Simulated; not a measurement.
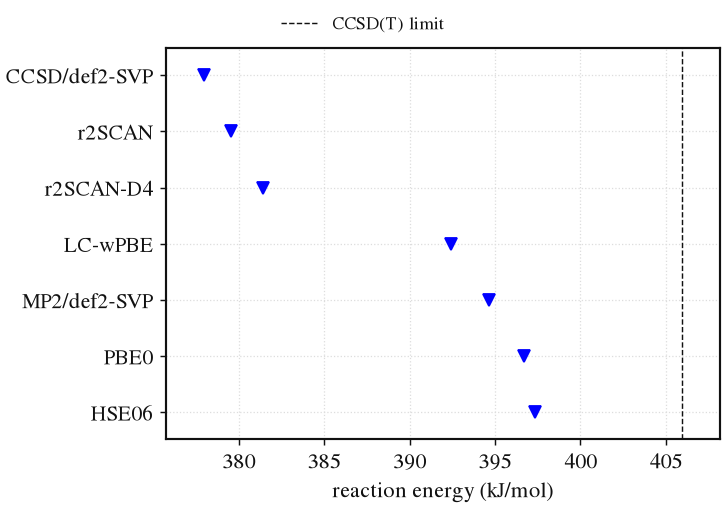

Electronic reaction energy of C₃H₁₀B₂ (BCCBC) → C₂H₈B₂ (BCBC) + CH₂ ([CH2]) [triplet] (SMILES in brackets) at several levels (functionals in def2-TZVPP unless a basis is named), isolated molecules at PBE0-D4 triple-zeta geometries, minima by their frequencies, no zero-point or thermal terms. The line is frozen-core CCSD(T) at the basis limit (MP2 extrapolated from triple and quadruple zeta, plus CCSD(T) less MP2 in a smaller set). No dispersion term is added to r2SCAN, LC-wPBE, PBE0 and HSE06. The distance of CCSD/def2-SVP and MP2/def2-SVP to the limit includes basis error. The limit lies 11.8 kJ/mol from CCSD(T)/def2-TZVPP, so the line itself is uncertain by a part of that.

What do zero-point energy and temperature add?

Answer. Zero-point change −27.7 kJ/mol; at 298.15 K and 1 bar the CCSD(T) limit plus thermal terms gives an enthalpy of reaction of 384.6 and a free energy of 336.7 kJ/mol (harmonic PBE0-D4 modes, ideal gas).

Give the values.

Answer.
| level | kJ/mol | less CCSD(T) limit |
| --- | --- | --- |
| CCSD/def2-SVP | 378.0 | −28.0 |
| r2SCAN | 379.6 | −26.4 |
| r2SCAN-D4 | 381.4 | −24.5 |
| LC-wPBE | 392.4 | −13.5 |
| MP2/def2-SVP | 394.6 | −11.3 |
| PBE0 | 396.7 | −9.3 |
| HSE06 | 397.4 | −8.6 |
| CCSD(T) limit | 405.9 | 0.0 |

Caveats: one conformer of each flexible molecule; other spin states of the triplet species weren't compared here.
